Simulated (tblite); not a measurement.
## Geometry relaxation of C₆H₈N₂Si (part 1 of 2)

- system: C₆H₈N₂Si
- method: GFN2-xTB geometry optimisation, gas phase (tblite 0.8.0)

It belongs to a series of runs on one base structure; here: H on Si replaced by 4-pyridyl.

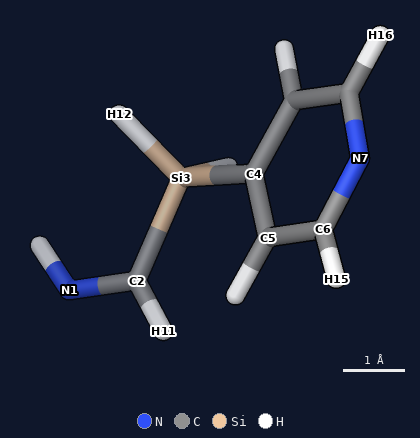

Figure 1. The input geometry (stick view, seen at a tilt; atoms are numbered from 1 in the order of the input). Bond lengths as drawn: C–C 1.37 to 1.40 Å, C–H 1.06 to 1.10 Å, C–N 1.30 to 1.34 Å, C–Si 1.84 to 1.85 Å, H–N 1.02 Å and H–Si 1.46 Å.

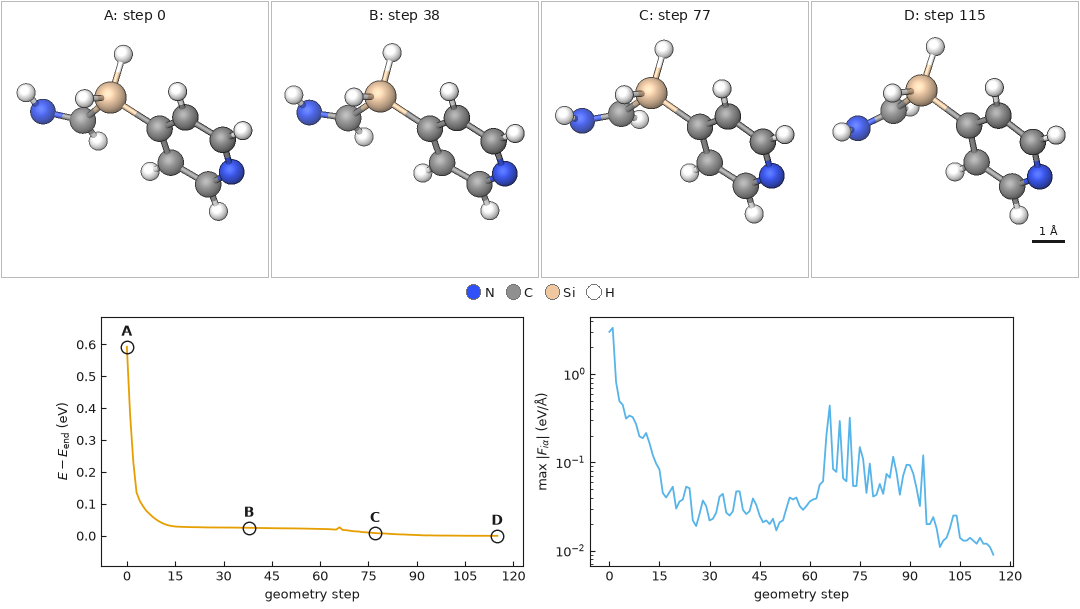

Figure 2. Frames of the relaxation (ball-and-stick view, seen at a tilt) above the curves, on which the letters mark them (steps are counted from 0).

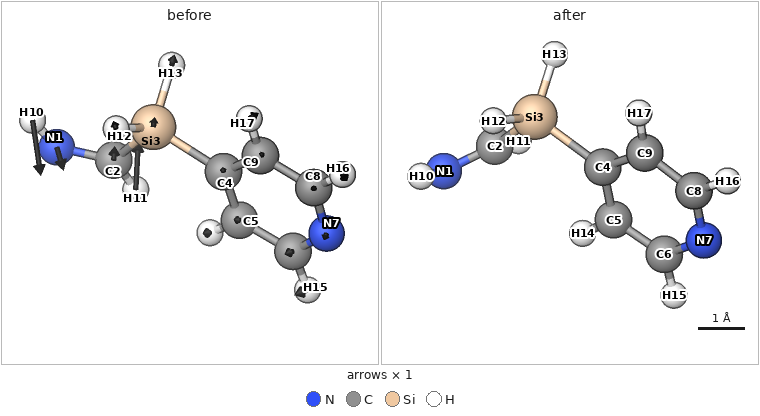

Figure 3. Before (left) and after (right) the relaxation, at one scale (ball-and-stick view, seen at a tilt). The black arrows give the displacements, at true length. The largest move after the best rigid fit is that of H10, 1.26 Å. Largest moves by element: H 1.26 Å, N 0.56 Å, C 0.33 Å, Si 0.23 Å. Among the contacts that change: C2–Si3 1.841 → 1.907 Å, Si3–C4 1.851 → 1.891 Å, N1–C2 1.297 → 1.258 Å, C5–H14 1.101 → 1.080 Å. Among the angles that change: N1–C2–Si3 117.0° → 128.8°, C2–N1–H10 124.8° → 115.0°, N7–C8–H16 123.6° → 115.5°. Over 115 geometry steps the energy falls by 0.593 eV. The largest force component goes from 3 to 0.009 eV/Å. (Atoms are counted from 1 in the order of the input.)

The input that produced these results follows, with the program's output.

**The input**
```
{"job": {"kind": "relax", "xc": "GFN2-xTB", "basis": "xTB"}, "charge": 0, "multiplicity": 1}
N      3.747600     0.139300     0.164600
C      2.503900     0.459900    -0.013900
Si     1.284000    -0.917600    -0.056300
C     -0.384000    -0.172900     0.242700
C     -0.588000     1.167300     0.463900
C     -1.874300     1.647400     0.682600
N     -2.869400     0.775200     0.694200
C     -2.753900    -0.543700     0.512800
C     -1.468700    -1.036500     0.279700
H      4.092500    -0.815400     0.278200
H      2.221300     1.494400    -0.111000
H      1.568800    -1.938400     0.954800
H      1.266100    -1.486700    -1.403400
H      0.276200     1.848300     0.433400
H     -2.080800     2.706100     0.853300
H     -3.600000    -1.232400     0.537800
H     -1.348300    -2.082100     0.126200
```

The first line tells a small driver script what to run in tblite; the rest is the geometry in Å.

Launched with:
```bash
OMP_NUM_THREADS=1 python <driver script> task.json out
```

**The program's output**
```
step      E/eV     max force
  0    -663.95384    3.476
  1    -664.16523    3.356
  2    -664.31513    0.896
  3    -664.41048    0.619
  4    -664.43694    0.465
  5    -664.45366    0.327
  6    -664.46787    0.347
  7    -664.47765    0.332
  8    -664.48723    0.275
  9    -664.49477    0.201
 10    -664.50144    0.209
 11    -664.50693    0.237
 12    -664.51108    0.195
 13    -664.51409    0.128
 14    -664.51621    0.100
 15    -664.51749    0.084
 16    -664.51815    0.052
 17    -664.51854    0.045
 18    -664.51889    0.057
 19    -664.51922    0.065
 20    -664.51945    0.037
 21    -664.51959    0.038
 22    -664.51974    0.045
 23    -664.51996    0.062
 24    -664.52022    0.059
 25    -664.52039    0.030
 26    -664.52046    0.019
 27    -664.52051    0.028
 28    -664.52058    0.039
 29    -664.52065    0.033
 30    -664.52072    0.022
 31    -664.52077    0.023
 32    -664.52082    0.029
 33    -664.52090    0.043
 34    -664.52102    0.046
 35    -664.52115    0.030
 36    -664.52128    0.028
 37    -664.52142    0.030
 38    -664.52159    0.048
 39    -664.52180    0.047
 40    -664.52200    0.030
 41    -664.52215    0.029
 42    -664.52229    0.029
 43    -664.52245    0.039
 44    -664.52262    0.035
 45    -664.52279    0.029
 46    -664.52293    0.024
 47    -664.52305    0.025
 48    -664.52317    0.026
 49    -664.52326    0.027
 50    -664.52334    0.023
 51    -664.52342    0.022
 52    -664.52352    0.027
 53    -664.52367    0.034
 54    -664.52386    0.040
 55    -664.52405    0.047
 56    -664.52425    0.041
 57    -664.52450    0.034
 58    -664.52472    0.037
 59    -664.52495    0.036
 60    -664.52517    0.036
 61    -664.52536    0.038
 62    -664.52560    0.039
 63    -664.52602    0.058
 64    -664.52669    0.066
 65    -664.52719    0.207
 66    -664.51993    0.471
 67    -664.52843    0.088
 68    -664.52897    0.081
 69    -664.53035    0.317
 70    -664.53200    0.084
 71    -664.53289    0.076
 72    -664.53318    0.326
 73    -664.53502    0.058
 74    -664.53554    0.064
 75    -664.53645    0.160
 76    -664.53722    0.114
 77    -664.53805    0.060
 78    -664.53876    0.131
 79    -664.53919    0.048
 80    -664.53945    0.053
 81    -664.54022    0.072
 82    -664.54069    0.059
 83    -664.54139    0.082
 84    -664.54187    0.076
 85    -664.54229    0.136
 86    -664.54248    0.097
 87    -664.54307    0.053
 88    -664.54348    0.076
 89    -664.54387    0.101
 90    -664.54423    0.100
 91    -664.54473    0.082
 92    -664.54523    0.060
 93    -664.54549    0.034
 94    -664.54518    0.139
 95    -664.54566    0.022
 96    -664.54571    0.022
 97    -664.54589    0.026
 98    -664.54593    0.026
 99    -664.54598    0.012
100    -664.54603    0.016
101    -664.54610    0.019
102    -664.54618    0.020
103    -664.54629    0.027
104    -664.54640    0.026
105    -664.54646    0.015
106    -664.54650    0.015
107    -664.54653    0.013
108    -664.54657    0.015
109    -664.54660    0.015
110    -664.54664    0.013
111    -664.54667    0.014
112    -664.54670    0.012
113    -664.54672    0.013
114    -664.54674    0.011
115    -664.54676    0.010
```

**Trajectory as extended XYZ (Å, eV, eV/Å), 28 of the 116 frames kept, from step=0 to step=115**
```
17
Properties=species:S:1:pos:R:3:forces:R:3 step=0 energy=-663.95384
N     3.7476    0.1393    0.1646   -0.9710   2.1090  -0.3060
C     2.5039    0.4599   -0.0139    3.0050  -1.6450   0.5860
Si    1.2840   -0.9176   -0.0563   -0.6480  -0.8890  -0.2950
C    -0.3840   -0.1729    0.2427   -0.3730  -0.5590   0.1480
C    -0.5880    1.1673    0.4639    0.4690   1.3240  -0.0230
C    -1.8743    1.6474    0.6826    0.2800  -1.2890  -0.1560
N    -2.8694    0.7752    0.6942   -1.8410   0.1850   0.2830
C    -2.7539   -0.5437    0.5128    1.7180   1.0130  -0.1080
C    -1.4687   -1.0365    0.2797   -1.0010   0.1670   0.1240
H     4.0925   -0.8154    0.2782   -0.9310   0.0990  -0.1300
H     2.2213    1.4944   -0.1110    0.5700   0.2190  -0.0380
H     1.5688   -1.9384    0.9548    0.0830  -0.0100   0.0040
H     1.2661   -1.4867   -1.4034    0.0930  -0.1480  -0.1070
H     0.2762    1.8483    0.4334   -0.6020  -0.2370   0.1070
H    -2.0808    2.7061    0.8533   -0.1700  -0.5060  -0.0600
H    -3.6000   -1.2324    0.5378    0.0420   0.7450   0.0850
H    -1.3483   -2.0821    0.1262    0.2760  -0.5780  -0.1150
17
Properties=species:S:1:pos:R:3:forces:R:3 step=4 energy=-664.43694
N     3.8058    0.2162    0.1643   -0.3230   0.0940  -0.0360
C     2.5685    0.4164    0.0041    0.3760  -0.0160   0.0250
Si    1.2623   -0.9576   -0.0720    0.4480   0.1150  -0.0430
C    -0.3934   -0.1833    0.2538    0.0640  -0.0740  -0.0160
C    -0.5937    1.1754    0.4576   -0.0650  -0.1460   0.0080
C    -1.8911    1.6042    0.6814   -0.0710   0.0290  -0.0030
N    -2.9411    0.7967    0.7089    0.1340  -0.1150  -0.0060
C    -2.7325   -0.4986    0.5147   -0.0690   0.0400   0.0090
C    -1.4857   -1.0381    0.2806    0.0130   0.0080   0.0160
H     4.0302   -0.7742    0.2668    0.1950   0.0510   0.0170
H     2.2757    1.4633   -0.1101    0.1880  -0.1330  -0.0120
H     1.5753   -1.9465    0.9581    0.0290  -0.1210   0.0120
H     1.2730   -1.5052   -1.4223    0.0400  -0.1650  -0.1470
H     0.2530    1.8549    0.4413   -0.3540  -0.0290   0.0530
H    -2.0920    2.6522    0.8465   -0.1460   0.0900   0.0250
H    -3.5829   -1.1612    0.5438   -0.3230   0.1510   0.0480
H    -1.3385   -2.1026    0.1221   -0.1370   0.2220   0.0480
17
Properties=species:S:1:pos:R:3:forces:R:3 step=9 energy=-664.49477
N     3.8387    0.2296    0.1697   -0.0030  -0.0200   0.0040
C     2.6050    0.4144    0.0005    0.1100   0.0150  -0.0410
Si    1.3043   -0.9650   -0.0892   -0.1660   0.0680   0.0300
C    -0.3797   -0.1999    0.2513   -0.1520   0.0110   0.0050
C    -0.6137    1.1536    0.4599   -0.0760   0.1210   0.0260
C    -1.9062    1.6015    0.6828   -0.0610  -0.0320   0.0290
N    -2.9531    0.7955    0.7141   -0.0660   0.0630  -0.0010
C    -2.7476   -0.4959    0.5179   -0.0370   0.0190   0.0210
C    -1.4927   -1.0322    0.2849   -0.1580  -0.0390   0.0100
H     4.0811   -0.7562    0.2716    0.1970   0.0270   0.0320
H     2.3166    1.4591   -0.1166    0.0460  -0.0470  -0.0100
H     1.5871   -1.9679    0.9487    0.0480   0.0040  -0.0930
H     1.2906   -1.5400   -1.4401    0.0710  -0.0320   0.0420
H     0.1919    1.8645    0.4537    0.1490   0.1000  -0.0040
H    -2.1220    2.6528    0.8486    0.0480  -0.1070  -0.0220
H    -3.6396   -1.1124    0.5539    0.1000  -0.0100  -0.0160
H    -1.3675   -2.0895    0.1280   -0.0510  -0.1410  -0.0110
17
Properties=species:S:1:pos:R:3:forces:R:3 step=13 energy=-664.51409
N     3.8629    0.2302    0.1730    0.0470   0.0340  -0.0270
C     2.6309    0.4080   -0.0089   -0.0280  -0.0880   0.0350
Si    1.2945   -0.9542   -0.0933    0.0210   0.0310   0.0000
C    -0.4017   -0.1998    0.2509    0.0180  -0.0060  -0.0050
C    -0.6260    1.1590    0.4641    0.0040  -0.0390  -0.0100
C    -1.9204    1.5992    0.6881    0.0020   0.0190  -0.0100
N    -2.9713    0.8003    0.7161    0.0230   0.0080   0.0080
C    -2.7656   -0.4911    0.5231   -0.0360  -0.0230  -0.0140
C    -1.5160   -1.0378    0.2875    0.0460   0.0400  -0.0060
H     4.1481   -0.7445    0.2812   -0.0160   0.0490   0.0080
H     2.3432    1.4551   -0.1235    0.0600  -0.0820  -0.0230
H     1.6013   -1.9745    0.9229   -0.0080   0.0490  -0.0510
H     1.3128   -1.5597   -1.4345    0.0030   0.0460   0.0610
H     0.1825    1.8785    0.4586   -0.0400  -0.1210  -0.0100
H    -2.1297    2.6467    0.8481   -0.0190   0.0970   0.0270
H    -3.6568   -1.1014    0.5558   -0.0270  -0.1040  -0.0020
H    -1.3958   -2.1019    0.1304   -0.0500   0.0900   0.0170
17
Properties=species:S:1:pos:R:3:forces:R:3 step=17 energy=-664.51854
N     3.8728    0.2335    0.1698    0.0080  -0.0140  -0.0110
C     2.6385    0.3993   -0.0065    0.0330   0.0270   0.0060
Si    1.2933   -0.9486   -0.0930    0.0170   0.0040   0.0190
C    -0.4054   -0.2002    0.2503   -0.0130  -0.0120   0.0000
C    -0.6318    1.1567    0.4641   -0.0160   0.0120  -0.0030
C    -1.9248    1.6022    0.6887   -0.0300  -0.0070   0.0010
N    -2.9758    0.8017    0.7175   -0.0220   0.0150   0.0030
C    -2.7728   -0.4907    0.5229   -0.0010   0.0130   0.0010
C    -1.5212   -1.0341    0.2877   -0.0150   0.0060  -0.0050
H     4.1644   -0.7369    0.2854    0.0190  -0.0190   0.0140
H     2.3557    1.4442   -0.1292   -0.0150   0.0120  -0.0290
H     1.6039   -1.9709    0.9118   -0.0030  -0.0210   0.0400
H     1.3185   -1.5577   -1.4271   -0.0110   0.0280  -0.0330
H     0.1797    1.8682    0.4581    0.0220  -0.0180  -0.0060
H    -2.1328    2.6530    0.8510   -0.0010  -0.0220   0.0070
H    -3.6606   -1.1111    0.5558    0.0330   0.0040   0.0000
H    -1.4085   -2.0965    0.1326   -0.0060  -0.0080  -0.0040
17
Properties=species:S:1:pos:R:3:forces:R:3 step=21 energy=-664.51959
N     3.8793    0.2323    0.1670    0.0000   0.0010   0.0010
C     2.6447    0.3999   -0.0051   -0.0080  -0.0140  -0.0170
Si    1.2958   -0.9475   -0.0895   -0.0080  -0.0010   0.0110
C    -0.4072   -0.2009    0.2500    0.0000  -0.0020  -0.0020
C    -0.6359    1.1559    0.4631    0.0130  -0.0050  -0.0010
C    -1.9290    1.6024    0.6888    0.0140  -0.0020   0.0000
N    -2.9812    0.8034    0.7185    0.0180  -0.0080  -0.0030
C    -2.7750   -0.4883    0.5227    0.0000  -0.0110  -0.0030
C    -1.5242   -1.0325    0.2865    0.0070  -0.0100  -0.0020
H     4.1716   -0.7377    0.2894   -0.0040   0.0060   0.0070
H     2.3577    1.4434   -0.1371    0.0250  -0.0060  -0.0150
H     1.6035   -1.9728    0.9159   -0.0090   0.0050   0.0090
H     1.3177   -1.5497   -1.4295   -0.0040   0.0360   0.0100
H     0.1814    1.8610    0.4568   -0.0140   0.0150   0.0020
H    -2.1346    2.6525    0.8536   -0.0050   0.0000   0.0040
H    -3.6576   -1.1141    0.5561   -0.0190   0.0050   0.0030
H    -1.4140   -2.0954    0.1324   -0.0050  -0.0090  -0.0050
17
Properties=species:S:1:pos:R:3:forces:R:3 step=26 energy=-664.52046
N     3.8841    0.2305    0.1640    0.0020  -0.0060  -0.0040
C     2.6495    0.3973   -0.0092    0.0040   0.0050   0.0110
Si    1.2960   -0.9462   -0.0817    0.0020   0.0090  -0.0060
C    -0.4090   -0.2029    0.2500    0.0000   0.0010   0.0120
C    -0.6365    1.1542    0.4623   -0.0040   0.0030   0.0070
C    -1.9290    1.6011    0.6890   -0.0070  -0.0050   0.0020
N    -2.9807    0.8018    0.7186   -0.0060  -0.0050   0.0050
C    -2.7765   -0.4899    0.5215   -0.0020  -0.0040   0.0010
C    -1.5262   -1.0351    0.2847   -0.0010   0.0010   0.0020
H     4.1770   -0.7376    0.2966   -0.0050  -0.0080   0.0110
H     2.3681    1.4407   -0.1516   -0.0020  -0.0010  -0.0190
H     1.5993   -1.9729    0.9241   -0.0050   0.0100  -0.0100
H     1.3151   -1.5283   -1.4293    0.0020  -0.0060  -0.0020
H     0.1794    1.8609    0.4562    0.0020   0.0020   0.0010
H    -2.1370    2.6504    0.8573    0.0090  -0.0020  -0.0040
H    -3.6608   -1.1136    0.5573   -0.0060   0.0040  -0.0050
H    -1.4198   -2.0985    0.1298    0.0160   0.0020  -0.0030
17
Properties=species:S:1:pos:R:3:forces:R:3 step=30 energy=-664.52072
N     3.8861    0.2284    0.1627   -0.0040  -0.0010   0.0080
C     2.6515    0.3977   -0.0084   -0.0010  -0.0030  -0.0220
Si    1.2958   -0.9436   -0.0813    0.0010   0.0120  -0.0010
C    -0.4094   -0.2029    0.2531   -0.0050   0.0030  -0.0060
C    -0.6372    1.1542    0.4642    0.0000  -0.0020   0.0050
C    -1.9303    1.5997    0.6899    0.0060   0.0040   0.0070
N    -2.9817    0.8001    0.7200    0.0050   0.0050  -0.0020
C    -2.7774   -0.4914    0.5215    0.0010   0.0050   0.0040
C    -1.5264   -1.0357    0.2851    0.0020   0.0000   0.0060
H     4.1766   -0.7397    0.3018   -0.0090  -0.0010   0.0090
H     2.3709    1.4399   -0.1609    0.0090   0.0000  -0.0050
H     1.5969   -1.9701    0.9233    0.0040  -0.0100   0.0050
H     1.3150   -1.5242   -1.4292    0.0010  -0.0070  -0.0070
H     0.1786    1.8615    0.4566   -0.0090  -0.0060   0.0050
H    -2.1355    2.6495    0.8571   -0.0120   0.0040   0.0000
H    -3.6636   -1.1126    0.5560    0.0080  -0.0080  -0.0070
H    -1.4168   -2.0987    0.1282    0.0030   0.0060   0.0010
17
Properties=species:S:1:pos:R:3:forces:R:3 step=34 energy=-664.52102
N     3.8879    0.2251    0.1636   -0.0010  -0.0020   0.0050
C     2.6548    0.3976   -0.0150    0.0000   0.0050  -0.0010
Si    1.2957   -0.9391   -0.0809   -0.0050  -0.0440  -0.0110
C    -0.4107   -0.2023    0.2551    0.0180   0.0000   0.0010
C    -0.6388    1.1538    0.4680   -0.0030   0.0110   0.0000
C    -1.9313    1.5994    0.6934   -0.0170   0.0020  -0.0030
N    -2.9824    0.7993    0.7213   -0.0130  -0.0050   0.0010
C    -2.7780   -0.4923    0.5224    0.0060  -0.0040  -0.0040
C    -1.5265   -1.0361    0.2873    0.0040   0.0060  -0.0080
H     4.1731   -0.7431    0.3126   -0.0050  -0.0020   0.0090
H     2.3786    1.4393   -0.1766    0.0060   0.0090  -0.0110
H     1.5948   -1.9688    0.9237    0.0030   0.0150  -0.0160
H     1.3149   -1.5192   -1.4305   -0.0030  -0.0020   0.0130
H     0.1758    1.8609    0.4592    0.0220   0.0160   0.0080
H    -2.1381    2.6493    0.8575   -0.0080   0.0020   0.0090
H    -3.6640   -1.1142    0.5521    0.0090   0.0000   0.0020
H    -1.4129   -2.0977    0.1264   -0.0140  -0.0090   0.0070
17
Properties=species:S:1:pos:R:3:forces:R:3 step=38 energy=-664.52159
N     3.8886    0.2187    0.1682   -0.0070  -0.0020   0.0000
C     2.6589    0.3979   -0.0275   -0.0090  -0.0060   0.0180
Si    1.2951   -0.9373   -0.0851    0.0070   0.0470   0.0040
C    -0.4094   -0.1990    0.2593   -0.0080   0.0140   0.0010
C    -0.6414    1.1567    0.4754    0.0100   0.0050  -0.0100
C    -1.9362    1.5994    0.6991    0.0160  -0.0050  -0.0120
N    -2.9858    0.7968    0.7236    0.0180  -0.0040  -0.0080
C    -2.7769   -0.4940    0.5232    0.0020   0.0010  -0.0130
C    -1.5239   -1.0350    0.2894    0.0070   0.0020  -0.0130
H     4.1636   -0.7497    0.3346   -0.0010   0.0030   0.0090
H     2.3932    1.4403   -0.2063   -0.0040  -0.0190  -0.0140
H     1.5942   -1.9642    0.9192    0.0160  -0.0120   0.0120
H     1.3144   -1.5180   -1.4319   -0.0130  -0.0170  -0.0240
H     0.1745    1.8641    0.4672   -0.0150   0.0030   0.0110
H    -2.1457    2.6497    0.8601   -0.0040  -0.0140   0.0160
H    -3.6615   -1.1179    0.5449    0.0010  -0.0050   0.0150
H    -1.4087   -2.0965    0.1260   -0.0160   0.0080   0.0080
17
Properties=species:S:1:pos:R:3:forces:R:3 step=43 energy=-664.52245
N     3.8907    0.2082    0.1748    0.0020   0.0040   0.0080
C     2.6660    0.3967   -0.0423    0.0080  -0.0030  -0.0100
Si    1.2947   -0.9279   -0.0891    0.0030  -0.0390  -0.0050
C    -0.4085   -0.1925    0.2635    0.0080  -0.0090  -0.0210
C    -0.6436    1.1618    0.4832   -0.0070  -0.0020  -0.0010
C    -1.9405    1.5983    0.7047   -0.0150   0.0020   0.0050
N    -2.9871    0.7923    0.7237   -0.0210   0.0060  -0.0090
C    -2.7751   -0.4969    0.5198   -0.0040   0.0010   0.0030
C    -1.5200   -1.0324    0.2883   -0.0070   0.0000  -0.0030
H     4.1493   -0.7583    0.3750    0.0060   0.0030   0.0140
H     2.4162    1.4347   -0.2619   -0.0160  -0.0020  -0.0010
H     1.5975   -1.9572    0.9152    0.0090   0.0160  -0.0150
H     1.3070   -1.5131   -1.4373   -0.0160   0.0070   0.0220
H     0.1691    1.8718    0.4832    0.0110   0.0100   0.0000
H    -2.1589    2.6454    0.8721    0.0180   0.0090   0.0110
H    -3.6567   -1.1252    0.5399   -0.0020   0.0050   0.0100
H    -1.4070   -2.0937    0.1267    0.0240  -0.0080  -0.0080
```

The GFN2-xTB geometry optimisation behind this (17 atoms in its input) took 0.9 s of wall time on one thread of Arm Neoverse V1, with a peak memory of 0.18 GiB. The host was shared with other jobs.
